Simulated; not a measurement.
H2N2S

```xyz
5

N    -2.1172    0.1321    0.1232
N    -1.6013    1.1208   -0.3998
S    -2.0669    1.4670   -2.0111
H    -1.7247    0.0796    1.0790
H    -2.9357    0.4333   -2.1923
```

Geometry: PBE0-D3(BJ)/def2-SVP.

The calculation used an electronic-structure code, isolated molecule in a Gaussian basis; Kohn-Sham density functional theory, functional PBE0.

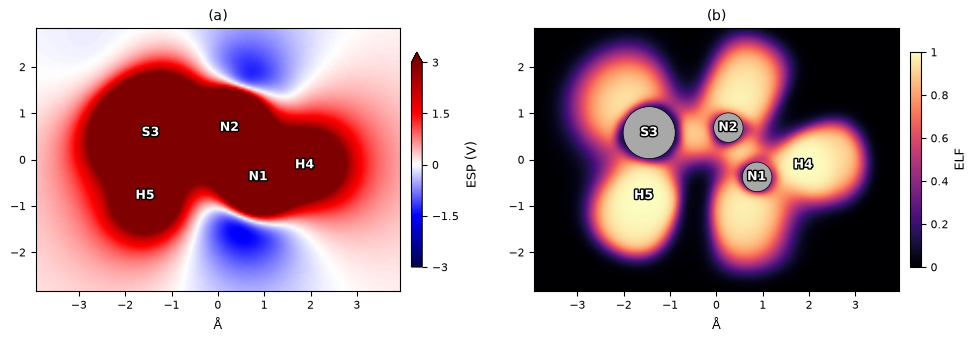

Figure 1. (a) electrostatic potential; (b) electron localisation function on the molecular plane. Grey discs cover the atomic cores in the ELF map.

> What do the fields say about this system?

The section cuts through N, S and H sites. N–N (1.23 Å): the ELF peaks at about 0.90 between the atoms: a covalent bond. S–N (1.71 Å): the ELF peaks at about 0.90 between the atoms, as expected for localised, covalent bonding. N–H (1.03 Å): the ELF climbs to about 1 towards the hydrogen, as it does in any bond to H; a covalent bond by its length. S–H (1.36 Å): the ELF climbs to about 1 towards the hydrogen: a covalent bond by its length. The ELF also peaks beside N1, S3 and N2, away from the bonds: lone-pair regions. In this plane, outside the dense part of the molecule, the potential is most negative (−1.6 V) near N1.

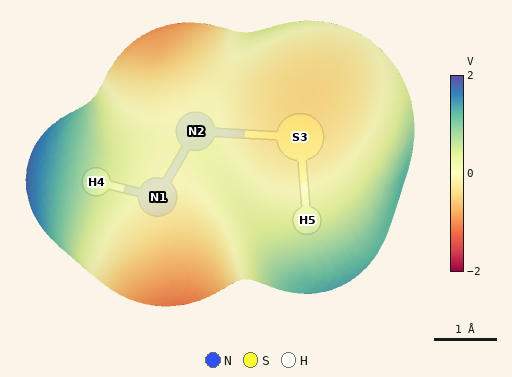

Figure 2. The electrostatic potential painted on the density surface at 0.002 e/bohr³, seen at a tilt; red is negative and blue positive.

> Which sites attract a positive test charge, and which a negative one?

A positive charge is drawn to the negative regions and a negative charge to the positive ones. The most negative region (about −1.1 V, or −25 kcal/mol for a unit charge) lies over N1, the most positive (about +1.8 V, or +42 kcal/mol for a unit charge) over H4. N1 is a likely acceptor of a hydrogen bond.

> What dipole moment does the calculation give?

Its dipole moment is 0.62 D.

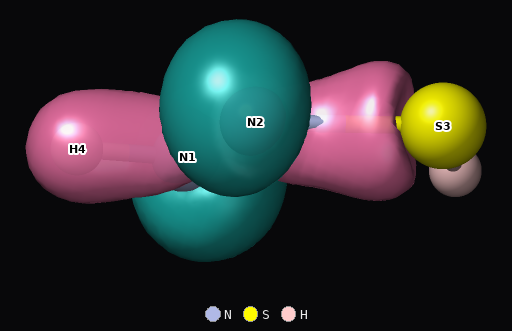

Figure 3. One frontier orbital at ±0.2 Å⁻³ᐟ² (teal and pink are the two phases), seen from one side.

> Which orbital is it: HOMO or LUMO?

The HOMO, at −7.40 eV. Its weight (Hirshfeld) is mainly on N1 (about 40 %), N2 (about 35 %), S3 (about 15 %) and H4 (about 5 %); it is symmetric in the molecular plane (an in-plane orbital: σ, lone-pair or in-plane π type).

The run behind this (5 atoms in its input) took 1.9 s of wall time on one thread of Intel Xeon 6975P-C (Granite Rapids). Command: `dft run input.yaml --threads 1 --pin off --max-ram 2610MiB --events-out events.jsonl --progress --plain --runs-dir runs`. The host was shared, and the program was a development build.
